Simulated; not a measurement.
```sh
dft run in.yaml --threads 2 --pin off --events-out ev --progress --plain --max-ram 4352MiB
```

```yaml
crystal:
  periodic: [false, false, false]
  atoms:
    - {symbol: Cl, position_ang: [-1.642497, 0.271667, 0.893057]}
    - {symbol: Si, position_ang: [0.279218, -0.666773, 0.305802]}
    - {symbol: Cl, position_ang: [0.269300, -0.190473, -1.860200]}
    - {symbol: H, position_ang: [1.093979, 0.585590, 0.661341]}
basis:
  gaussian: {orbitals: "def2-TZVPPD.json"}
total_charge: -1
hamiltonian: {xc: {name: B3LYP}, dispersion: d4}
```

What structure does this define?

Formula Cl₂HSi⁻. SMILES: `Cl[SiH-]Cl`. Among its groups: Si–H bond. The point group is Cs. Coordination: 1 Si trigonal pyramidal.

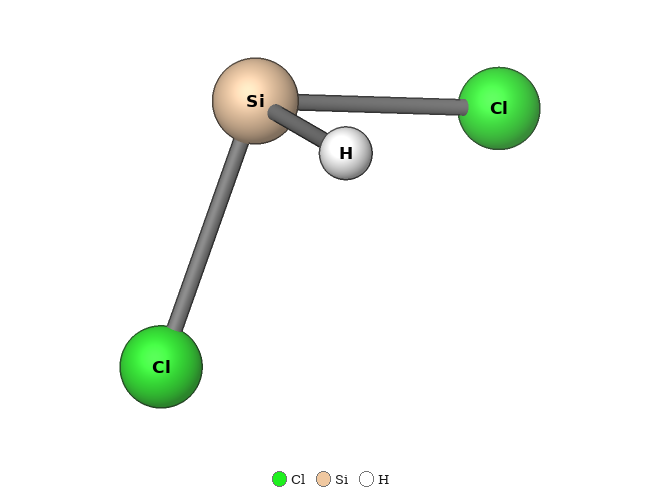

The B3LYP-D4/def2-TZVPPD run behind this (4 atoms in its input) took 3 s of wall time on 2 threads of Arm Neoverse V1. The host was shared with other jobs. The program was a development build.
